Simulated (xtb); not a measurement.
# Run report: C₄H₇P, energy and gradient calculation

C₄H₇P, computed with GFN2-xTB (xtb 6.7.1).

The geometry comes from this level: GFN2-xTB.

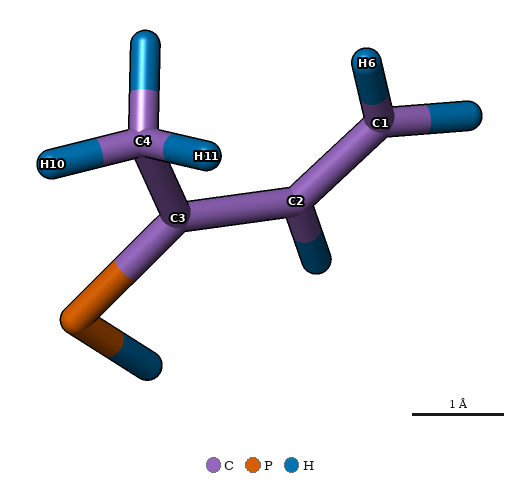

The structure as given in the input (stick view, seen at a tilt; atoms are numbered from 1 in the order of the input).

## Input file (coord)
```
$coord angs
    -1.6505500     0.3963100     0.5496700  C
    -0.5149000     0.8785500     0.0433700  C
     0.6596500     0.1037900    -0.2646900  C
     0.6432800    -1.3721800    -0.0075200  C
     2.0704200     0.7894500    -0.9101300  P
    -1.7870600    -0.6465000     0.7771300  H
    -2.4880900     1.0407700     0.7546800  H
    -0.4438400     1.9410400    -0.1615900  H
    -0.1444300    -1.8513200    -0.5892700  H
     1.5976600    -1.8185900    -0.2816200  H
     0.4542700    -1.5750300     1.0467100  H
     1.6035900     2.1137100    -0.9567200  H
$end
```

## File xcontrol
```
$chrg 0
$spin 0
$end
```

Run on 1 thread of Intel Xeon @ 2.50GHz (Skylake/Cascade Lake), 64 GiB of memory available, shared host.

Launch command:
```bash
xtb -I xcontrol --gfn 2 --json --grad -- coord > out.txt
```

## What the program printed
```
* xtb version 6.7.1
   ID    Z sym.   atoms
    1    6 C      1-4
    2   15 P      5
    3    1 H      6-12

           -------------------------------------------------
          |                Calculation Setup                |
           -------------------------------------------------

          program call               : xtb -I xcontrol --gfn 2 --json --grad -- coord
          coordinate file            : coord
          omp threads                :                     1

           -------------------------------------------------
          |                 G F N 2 - x T B                 |
           -------------------------------------------------

      * Hamiltonian:
        H0-scaling (s, p, d)           1.850000    2.230000    2.230000
        zeta-weighting                 0.500000
      * Dispersion:
        s8                             2.700000
        a1                             0.520000
        a2                             5.000000
        s9                             5.000000
      * Repulsion:
        kExp                           1.500000    1.000000
        rExp                           1.000000
      * Coulomb:
        alpha                          2.000000
        third order                    shell-resolved
        anisotropic                    true
        a3                             3.000000
        a5                             4.000000
        cn-shift                       1.200000
        cn-exp                         4.000000
        max-rad                        5.000000

          ...................................................
          :                      SETUP                      :
          :.................................................:
          :  # basis functions                  33          :
          :  # atomic orbitals                  32          :
          :  # shells                           18          :
          :  # electrons                        28          :
          :  max. iterations                   250          :
          :  Hamiltonian                  GFN2-xTB          :
          :  restarted?                      false          :
          :  GBSA solvation                  false          :
          :  PC potential                    false          :
          :  electronic temp.          300.0000000     K    :
          :  accuracy                    1.0000000          :
          :  -> integral cutoff          0.2500000E+02      :
          :  -> integral neglect         0.1000000E-07      :
          :  -> SCF convergence          0.1000000E-05 Eh   :
          :  -> wf. convergence          0.1000000E-03 e    :
          :  Broyden damping             0.4000000          :
          :  net charge                          0          :
          :  unpaired electrons                  0          :
          ...................................................

 iter      E             dE          RMSdq      gap      omega  full diag
   1    -14.7594835 -0.147595E+02  0.452E+00    2.44       0.0  T
   2    -14.7793895 -0.199060E-01  0.453E+00    2.48       1.0  T
   3    -14.8124226 -0.330331E-01  0.232E+00    2.34       1.0  T
   4    -14.8122284  0.194223E-03  0.431E-01    2.35       1.0  T
   5    -14.8127676 -0.539202E-03  0.322E-01    2.35       1.0  T
   6    -14.8130938 -0.326228E-03  0.116E-01    2.35       1.0  T
   7    -14.8131564 -0.625850E-04  0.369E-02    2.35       1.0  T
   8    -14.8131592 -0.281563E-05  0.236E-02    2.35       1.2  T
   9    -14.8131605 -0.129690E-05  0.619E-03    2.35       4.7  T
  10    -14.8131606 -0.369375E-07  0.148E-03    2.35      19.5  T
  11    -14.8131606 -0.186365E-08  0.464E-04    2.35      62.3  T
  12    -14.8131606 -0.110223E-10  0.178E-04    2.35     162.3  T

   *** convergence criteria satisfied after 12 iterations ***

         #    Occupation            Energy/Eh            Energy/eV
      -------------------------------------------------------------
         1        2.0000           -0.6578626             -17.9014
       ...           ...                  ...                  ...
         8        2.0000           -0.4903192             -13.3423
         9        2.0000           -0.4705807             -12.8052
        10        2.0000           -0.4394369             -11.9577
        11        2.0000           -0.4350743             -11.8390
        12        2.0000           -0.4348362             -11.8325
        13        2.0000           -0.4039928             -10.9932
        14        2.0000           -0.3701626             -10.0726 (HOMO)
        15                         -0.2837626              -7.7216 (LUMO)
        16                         -0.1743390              -4.7440
        17                         -0.1712496              -4.6599
        18                         -0.0811315              -2.2077
        19                         -0.0141500              -0.3850
       ...                                ...                  ...
        32                          0.9563209              26.0228
      -------------------------------------------------------------
                  HL-Gap            0.0864000 Eh            2.3511 eV
             Fermi-level           -0.3269626 Eh           -8.8971 eV

 SCC (total)                   0 d,  0 h,  0 min,  0.008 sec
 SCC setup                      ...        0 min,  0.000 sec (  1.121%)
 Dispersion                     ...        0 min,  0.000 sec (  0.772%)
 classical contributions        ...        0 min,  0.000 sec (  0.266%)
 integral evaluation            ...        0 min,  0.001 sec ( 14.103%)
 iterations                     ...        0 min,  0.004 sec ( 51.101%)
 molecular gradient             ...        0 min,  0.003 sec ( 31.499%)
 printout                       ...        0 min,  0.000 sec (  1.013%)

         :::::::::::::::::::::::::::::::::::::::::::::::::::::
         ::                     SUMMARY                     ::
         :::::::::::::::::::::::::::::::::::::::::::::::::::::
         :: total energy             -14.582563665864 Eh    ::
         :: gradient norm              0.000759554016 Eh/a0 ::
         :: HOMO-LUMO gap              2.351064735872 eV    ::
         ::.................................................::
         :: SCC energy               -14.813150244542 Eh    ::
         :: -> isotropic ES            0.002065027709 Eh    ::
         :: -> anisotropic ES          0.001646446062 Eh    ::
         :: -> anisotropic XC          0.010264953697 Eh    ::
         :: -> dispersion             -0.007776266612 Eh    ::
         :: repulsion energy           0.230586578678 Eh    ::
         :: add. restraining           0.000000000000 Eh    ::
         :: total charge               0.000000000000 e     ::
         :::::::::::::::::::::::::::::::::::::::::::::::::::::

           -------------------------------------------------
          |                Property Printout                |
           -------------------------------------------------

    * Orbital Energies and Occupations

         #    Occupation            Energy/Eh            Energy/eV
      -------------------------------------------------------------
         1        2.0000           -0.6578626             -17.9014
         2        2.0000           -0.6238729             -16.9764
         3        2.0000           -0.6039396             -16.4340
         4        2.0000           -0.5725879             -15.5809
         5        2.0000           -0.5353714             -14.5682
         6        2.0000           -0.5092556             -13.8575
         7        2.0000           -0.4929971             -13.4151
         8        2.0000           -0.4903192             -13.3423
         9        2.0000           -0.4705807             -12.8052
        10        2.0000           -0.4394369             -11.9577
        11        2.0000           -0.4350743             -11.8390
        12        2.0000           -0.4348362             -11.8325
        13        2.0000           -0.4039928             -10.9932
        14        2.0000           -0.3701626             -10.0726 (HOMO)
        15                         -0.2837626              -7.7216 (LUMO)
        16                         -0.1743390              -4.7440
        17                         -0.1712496              -4.6599
        18                         -0.0811315              -2.2077
        19                         -0.0141500              -0.3850
        20                          0.0422855               1.1506
        21                          0.0923131               2.5120
        22                          0.1195471               3.2530
        23                          0.1558452               4.2408
        24                          0.1609109               4.3786
        25                          0.1989794               5.4145
       ...                                ...                  ...
        32                          0.9563209              26.0228
      -------------------------------------------------------------
                  HL-Gap            0.0864000 Eh            2.3511 eV
             Fermi-level           -0.3269626 Eh           -8.8971 eV

     #   Z          covCN         q      C6AA      α(0)
     1   6 C        2.839    -0.087    30.164     9.001
     2   6 C        2.986    -0.028    28.703     8.788
     3   6 C        2.891     0.006    27.895     8.659
     4   6 C        3.862    -0.106    22.480     6.743
     5  15 P        2.112    -0.093   183.681    25.583
     6   1 H        0.926     0.043     2.415     2.430
     7   1 H        0.926     0.037     2.489     2.467
     8   1 H        0.925     0.033     2.539     2.492
     9   1 H        0.925     0.049     2.333     2.389
    10   1 H        0.925     0.049     2.336     2.390
    11   1 H        0.925     0.049     2.334     2.389
    12   1 H        0.976     0.049     2.325     2.383

 Mol. C6AA /au·bohr⁶  :       2032.522564
 Mol. C8AA /au·bohr⁸  :      62349.916537
 Mol. α(0) /au        :         75.713175

Wiberg/Mayer (AO) data.
largest (>0.10) Wiberg bond orders for each atom

 ---------------------------------------------------------------------------
     #   Z sym  total        # sym  WBO       # sym  WBO       # sym  WBO
 ---------------------------------------------------------------------------
     1   6 C    3.992 --     2 C    1.831     7 H    0.978     6 H    0.974
                             5 P    0.202
     2   6 C    3.991 --     1 C    1.831     3 C    1.165     8 H    0.959
     3   6 C    3.984 --     5 P    1.747     2 C    1.165     4 C    1.039
     4   6 C    3.997 --     3 C    1.039    10 H    0.980    11 H    0.967
                             9 H    0.966
     5  15 P    3.019 --     3 C    1.747    12 H    0.973     1 C    0.202
     6   1 H    0.998 --     1 C    0.974
     7   1 H    0.999 --     1 C    0.978
     8   1 H    0.999 --     2 C    0.959
     9   1 H    0.998 --     4 C    0.966
    10   1 H    0.998 --     4 C    0.980
    11   1 H    0.998 --     4 C    0.967
    12   1 H    0.998 --     5 P    0.973
 ---------------------------------------------------------------------------

Topologies differ in total number of bonds
Writing topology from bond orders to xtbtopo.mol

molecular dipole:
                 x           y           z       tot (Debye)
 q only:       -0.209      -0.120       0.099
   full:       -0.538      -0.063       0.212       1.478
molecular quadrupole (traceless):
                xx          xy          yy          xz          yz          zz
 q only:       -1.295      -0.327       1.975       0.311      -0.314      -0.681
  q+dip:       -2.550      -0.587       4.324       0.396      -0.805      -1.774
   full:       -3.528      -0.278       3.936       1.376      -0.556      -0.409

           -------------------------------------------------
          | TOTAL ENERGY              -14.582563665864 Eh   |
          | GRADIENT NORM               0.000759554016 Eh/α |
          | HOMO-LUMO GAP               2.351064735872 eV   |
           -------------------------------------------------

------------------------------------------------------------------------
------------------------------------------------------------------------
 total:
 *  cpu-time:     0 d,  0 h,  0 min,  0.018 sec
 * ratio c/w:     1.000 speedup
 SCF:
 *  cpu-time:     0 d,  0 h,  0 min,  0.008 sec
 * ratio c/w:     0.999 speedup
```

## Standard error
```
normal termination of xtb
```

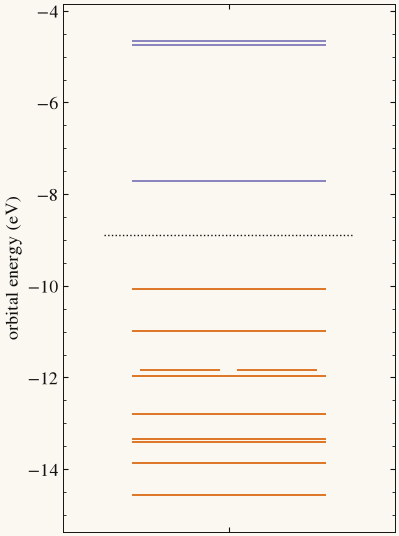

Orbital energies near the frontier; the dotted line parts filled from empty levels, and levels within 0.02 eV of each other stand side by side. Highest filled −10.07 eV, lowest empty −7.72 eV, 2.35 eV apart.

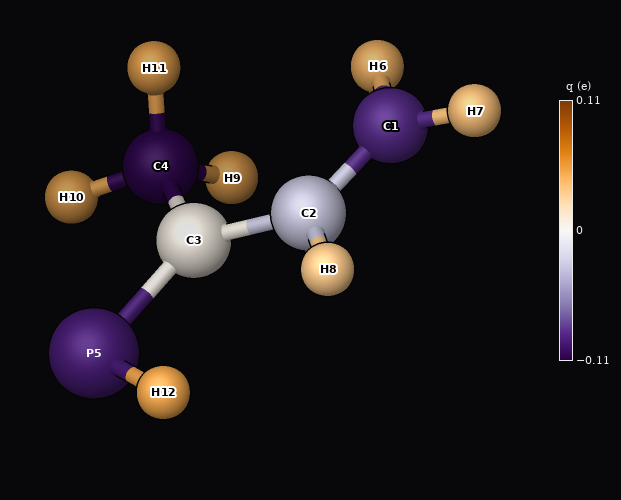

Mulliken charges, as the colour of each atom (ball-and-stick view, seen at a tilt; atoms are numbered from 1 in the order of the input). By element: C −0.11 to +0.01, P −0.09 and H +0.03 to +0.05 e.

## Key numbers

- outcome: converged
- electrons treated: 28
- total energy: −14.582564 hartree
- dispersion energy: −0.007776 hartree
- basis functions: 33
- largest force: 0.019 eV/Å
- HOMO: −10.07 eV
- LUMO: −7.72 eV
- dipole moment: 1.48 D
- peak memory: 0.071 GiB
